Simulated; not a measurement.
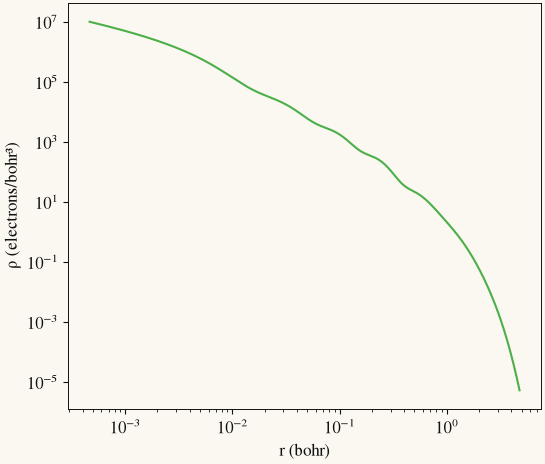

The hassium ion Hs⁵⁺ in the configuration [Rn] 5f14 6d3 (open shells shared over both j by 2j + 1). Level of theory: Dirac Kohn-Sham, PBE, spin-unpolarised, spherical densities, point nucleus. Computed with the in-house radial solver.

```
Z 108
configuration [Rn] 5f14 6d3
relativity Dirac
functional pbe,pbe
spin unpolarised
j_filling average
nucleus point
c 137.035999084
```

The run was one of a batch (task.json lists them), launched with:
```bash
python run_ks.py task.json out
```

The plot shows the electron density ρ(r) on a logarithmic scale.

Read the plot.

The density falls from 9.9×10⁶ electrons/bohr³ at the inner end (r = 0.00047 bohr) to 0.001 at r = 3.24 bohr, a common measure of the size of an atom or ion. The highest occupied orbital, 6d5/2 (⟨r⟩ = 1.73 bohr, −55.3 eV), is also the most diffuse and sets the fall-off far out: over the last part drawn ln ρ falls by 3.4 per bohr, against 2√(−2ε) = 4.0 for the pure exponential. The steps in the slope mark the shells; the radial density has its minima at 0.014, 0.057, 0.16 and 0.45 bohr.

Timing: the run behind this took 0.25 s of wall time on one thread (processor not recorded).
